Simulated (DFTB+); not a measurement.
## Polarizability calculation of C₅H₆

- system: C₅H₆
- method: DFTB2, R-SCC (DFTB+ 25.1)

The geometry comes from this level: GFN2-xTB.

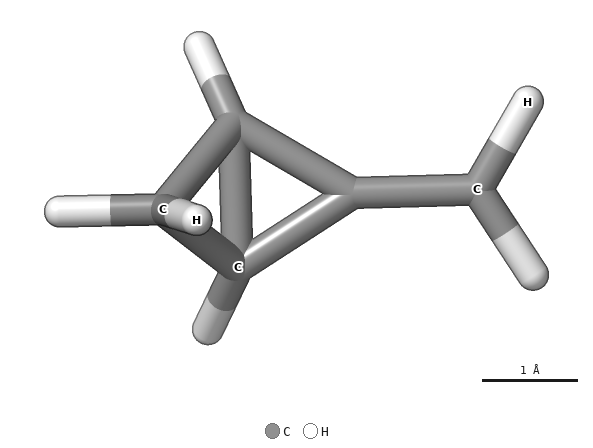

Figure 1. The structure as given in the input (stick view, seen at a tilt). Bond lengths as drawn: C–C 1.31 to 1.53 Å and C–H 1.07 to 1.08 Å.

Summary

- outcome: converged
- total energy: −10.692566 hartree
- basis functions: 26
- HOMO: −5.65 eV
- LUMO: 0.16 eV
- dipole moment: 1.11 D
- hardware: 1 thread of Intel Xeon @ 2.50GHz (Skylake/Cascade Lake), 64 GiB of memory available, shared host
- peak memory: 0.067 GiB

The input (dftb_in.hsd)
```
Geometry = xyzFormat {
  <<< "input.xyz"
}

Hamiltonian = DFTB {
  SCC = Yes
  SlaterKosterFiles = Type2FileNames {
    Prefix = "slakos/"
    Separator = ""
    Suffix = ".spl"
    LowerCaseTypeName = Yes
  }
  MaxAngularMomentum {
    C = "p"
    H = "s"
  }
  SCCTolerance = 1e-09
  Filling = Fermi {
    Temperature [Kelvin] = 300
  }
}

Analysis {
  Polarisability {
    Static = Yes
  }
}

Options {
  WriteResultsTag = Yes
}

ParserOptions {
  ParserVersion = 14
}
```

File input.xyz
```
11

C      0.773610    -1.740670     0.536070
C      0.343040    -0.590980     0.080260
C     -0.542110     0.126120    -0.826970
C     -0.930770     1.211420     0.126510
C      0.516490     0.853170     0.005300
H      1.587410    -1.796960     1.238220
H      0.317770    -2.668820     0.237060
H     -0.714410     0.041610    -1.880050
H     -1.459410     0.943780     1.033670
H     -1.249200     2.158190    -0.295970
H      1.357570     1.463140    -0.254090
```

Command:
```bash
dftb+ > output.log
```

Log
```
|  DFTB+ development version (commit: a23bfb2)

Reading input file 'dftb_in.hsd'
Parser version: 14

--------------------------------------------------------------------------------
Reading SK-files:
./slakos/cc.spl
./slakos/ch.spl
./slakos/hh.spl
Done.

Processed input in HSD format written to 'dftb_pin.hsd'

Starting initialization...
--------------------------------------------------------------------------------
OpenMP threads:              1
Chosen random seed:          607220352
Current stacksize:           unlimited
Mode:                        Static calculation
Self consistent charges:     Yes
SCC-tolerance:                 0.100000E-08
Max. scc iterations:                    100
Shell resolved Hubbard:      No
Spin polarisation:           No
Nr. of up electrons:            13.000000
Nr. of down electrons:          13.000000
Periodic boundaries:         No
Electronic solver:           Relatively robust
Mixer:                       Broyden mixer
Mixing parameter:                  0.200000
Nr. of chrg. vec. in memory:            100
Max. SCC-cycles:                        100
Electronic temperature:              0.950045E-03 H      0.258520E-01 eV
Initial charges:             Set automatically (system chrg:   0.000E+00)
Included shells:             C:  s, p
                             H:  s
Extra options:
                             Mulliken analysis

--------------------------------------------------------------------------------

***  Geometry step: 0

 iSCC Total electronic   Diff electronic      SCC error
    1   -0.11005464E+02    0.00000000E+00    0.41884551E+00
    2   -0.11007954E+02   -0.11005464E+02    0.29035057E+00
    3   -0.11009906E+02   -0.24899096E-02    0.27933563E-01
    4   -0.11009995E+02   -0.19520683E-02    0.78292753E-02
    5   -0.11009997E+02   -0.88531326E-04    0.26266445E-02
    6   -0.11009998E+02   -0.22522950E-05    0.58730929E-03
    7   -0.11009998E+02   -0.46456931E-06    0.48335117E-04
    8   -0.11009998E+02   -0.27720922E-07    0.28556393E-04
    9   -0.11009998E+02   -0.95623065E-10    0.34050876E-05
   10   -0.11009998E+02   -0.11734436E-09    0.11891529E-06
   11   -0.11009998E+02   -0.10142998E-11    0.87599130E-07
   12   -0.11009998E+02    0.00000000E+00    0.10167334E-08
   13   -0.11009998E+02   -0.53290705E-14    0.14696067E-09

Total Energy:                      -10.6925656467 H         -290.9595 eV
Extrapolated to 0K:                -10.6925656467 H         -290.9595 eV
Total Mermin free energy:          -10.6925656467 H         -290.9595 eV
Force related energy:              -10.6925656467 H         -290.9595 eV

 Perturbation calculation with respect to applied electric field

 Non-metallic system
 Polarisabilty for field along x
 Static response calculation
 SCC Iter  Error
 1         0.718358127457E+01
 2         0.101699229396E+02
 3         0.547821316094E+01
 4         0.394647157658E+00
 5         0.960879559766E-01
 6         0.549807247357E-01
 7         0.186158965316E-01
 8         0.176465586943E-02
 9         0.858916028335E-03
 10        0.168411292331E-03
 11        0.658958875266E-05
 Polarisabilty for field along y
 Static response calculation
 SCC Iter  Error
 1         0.105970335188E+02
 2         0.181941434218E+02
 3         0.959365573270E+01
 4         0.577021508830E+00
 5         0.148399964858E+00
 6         0.843356101294E-01
 7         0.143909218924E-01
 8         0.301867850242E-02
 9         0.177619779106E-02
 10        0.899924042009E-04
 11        0.155280298614E-04
 12        0.895462717554E-05
 Polarisabilty for field along z
 Static response calculation
 SCC Iter  Error
 1         0.761510762051E+01
 2         0.115197255364E+02
 3         0.641155210100E+01
 4         0.447838347159E+00
 5         0.102939521824E+00
 6         0.542173546830E-01
 7         0.162565657201E-01
 8         0.110172438268E-02
 9         0.699484625498E-03
 10        0.663648542385E-04
 11        0.749451853510E-05

 Electric field polarisability (a.u.)

 Static polarisability:
  0.300975153051E+02 -0.854216097388E+01  0.812459088309E+01
 -0.854216733740E+01  0.505194584497E+02 -0.650232444846E+01
  0.812459185977E+01 -0.650232498727E+01  0.259792128214E+02

--------------------------------------------------------------------------------
--------------------------------------------------------------------------------
SCC                                    +       0.01 ( 66.0%)       0.01 ( 65.2%)
--------------------------------------------------------------------------------
Missing                                +       0.01 ( 34.0%)       0.01 ( 34.8%)
Total                                  =       0.02 (100.0%)       0.02 (100.0%)
--------------------------------------------------------------------------------
```

File detailed.out
```
Fermi distribution function

Calculation with static geometry

********************************************************************************
 iSCC Total electronic   Diff electronic      SCC error
   13   -0.11009998E+02   -0.53290705E-14    0.14696067E-09
********************************************************************************

 Total charge:    -0.00000000

 Atomic gross charges (e)
 Atom           Charge
    1      -0.28527317
    2       0.07881522
    3      -0.10176553
    4      -0.08850099
    5      -0.10148176
    6       0.08657631
    7       0.08652999
    8       0.10093760
    9       0.06468522
   10       0.05865775
   11       0.10081935

Nr. of electrons (up):     26.00000000
Atom populations (up)
 Atom       Population
    1       4.28527317
    2       3.92118478
    3       4.10176553
    4       4.08850099
    5       4.10148176
    6       0.91342369
    7       0.91347001
    8       0.89906240
    9       0.93531478
   10       0.94134225
   11       0.89918065

l-shell populations (up)
 Atom Sh.   l       Population
    1   1   0       1.23321753
    1   2   1       3.05205564
    2   1   0       1.15464298
    2   2   1       2.76654179
    3   1   0       1.21029887
    3   2   1       2.89146665
    4   1   0       1.22111086
    4   2   1       2.86739013
    5   1   0       1.21054854
    5   2   1       2.89093322
    6   1   0       0.91342369
    7   1   0       0.91347001
    8   1   0       0.89906240
    9   1   0       0.93531478
   10   1   0       0.94134225
   11   1   0       0.89918065

Orbital populations (up)
 Atom Sh.   l   m       Population  Label
    1   1   0   0       1.23321753  s
    1   2   1  -1       0.93097046  p_y
    1   2   1   0       1.07847072  p_z
    1   2   1   1       1.04261446  p_x
    2   1   0   0       1.15464298  s
    2   2   1  -1       0.86200313  p_y
    2   2   1   0       0.94139387  p_z
    2   2   1   1       0.96314480  p_x
    3   1   0   0       1.21029887  s
    3   2   1  -1       0.99523783  p_y
    3   2   1   0       0.89697359  p_z
    3   2   1   1       0.99925523  p_x
    4   1   0   0       1.22111086  s
    4   2   1  -1       0.94474144  p_y
    4   2   1   0       0.97062179  p_z
    4   2   1   1       0.95202690  p_x
    5   1   0   0       1.21054854  s
    5   2   1  -1       0.89918638  p_y
    5   2   1   0       1.14074152  p_z
    5   2   1   1       0.85100532  p_x
    6   1   0   0       0.91342369  s
    7   1   0   0       0.91347001  s
    8   1   0   0       0.89906240  s
    9   1   0   0       0.93531478  s
   10   1   0   0       0.94134225  s
   11   1   0   0       0.89918065  s

Fermi level:                        -0.1007864227 H           -2.7425 eV
Band energy:                       -10.5274301523 H         -286.4659 eV
TS:                                  0.0000000000 H            0.0000 eV
Band free energy (E-TS):           -10.5274301523 H         -286.4659 eV
Extrapolated E(0K):                -10.5274301523 H         -286.4659 eV
Input / Output electrons (q):     26.0000000000     26.0000000000

Energy H0:                         -11.0155509371 H         -299.7484 eV
Energy SCC:                          0.0055533849 H            0.1511 eV
Total Electronic energy:           -11.0099975522 H         -299.5973 eV
Repulsive energy:                    0.3174319055 H            8.6378 eV
Total energy:                      -10.6925656467 H         -290.9595 eV
Extrapolated to 0:                 -10.6925656467 H         -290.9595 eV
Total Mermin free energy:          -10.6925656467 H         -290.9595 eV
Force related energy:              -10.6925656467 H         -290.9595 eV

Non-constrained calculation

SCC converged

Dipole moment:   -0.08790216    0.37078198   -0.21230528 au
Dipole moment:   -0.22342501    0.94243387   -0.53962624 Debye

Atomic charge derivatives (a.u.), d q / d E_x:
   1  -0.126242069196E+01
   2   0.357263405633E+00
   3   0.237297436790E+01
   4   0.138519051871E+01
   5  -0.276542044403E+01
   6  -0.233288759624E+01
   7   0.850347213196E+00
   8   0.660542827588E+00
   9   0.179827755923E+01
  10   0.118737162827E+01
  11  -0.225123878829E+01

Atomic charge derivatives (a.u.), d q / d E_y:
   1   0.303678541854E+01
   2  -0.581734879444E+00
   3   0.147795767074E+01
   4  -0.102482806419E+01
   5  -0.205485972056E+01
   6   0.901538385804E+00
   7   0.308811192079E+01
   8   0.822278398483E-02
   9   0.277807042215E-01
  10  -0.289123659718E+01
  11  -0.198773762271E+01

Atomic charge derivatives (a.u.), d q / d E_z:
   1  -0.104707266098E+01
   2   0.522365507403E-01
   3   0.252237138007E+01
   4  -0.865596156954E+00
   5  -0.152500652965E+01
   6  -0.205241613233E+01
   7   0.457692874980E+00
   8   0.301785967643E+01
   9  -0.231423313357E+01
  10   0.101585552094E+01
  11   0.738308610322E+00

 Electric field polarisability (a.u.)

 Static polarisability:
  0.300975153051E+02 -0.854216097388E+01  0.812459088309E+01
 -0.854216733740E+01  0.505194584497E+02 -0.650232444846E+01
  0.812459185977E+01 -0.650232498727E+01  0.259792128214E+02
```

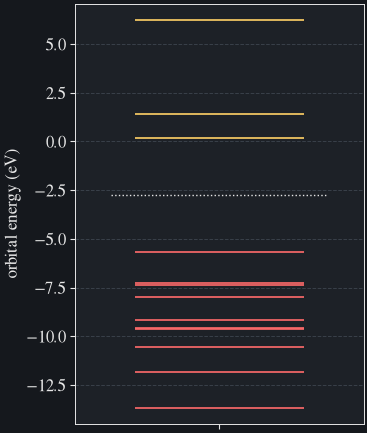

Figure 2. Orbital energies near the frontier; the dotted line parts filled from empty levels, and levels within 0.02 eV of each other stand side by side. Highest filled −5.65 eV, lowest empty 0.16 eV, 5.81 eV apart.

The DFTB+ run behind this (11 atoms in its input) took 0.1 s on one thread of Intel Xeon Platinum 8175M (Skylake/Cascade Lake). The machine was shared with other jobs.
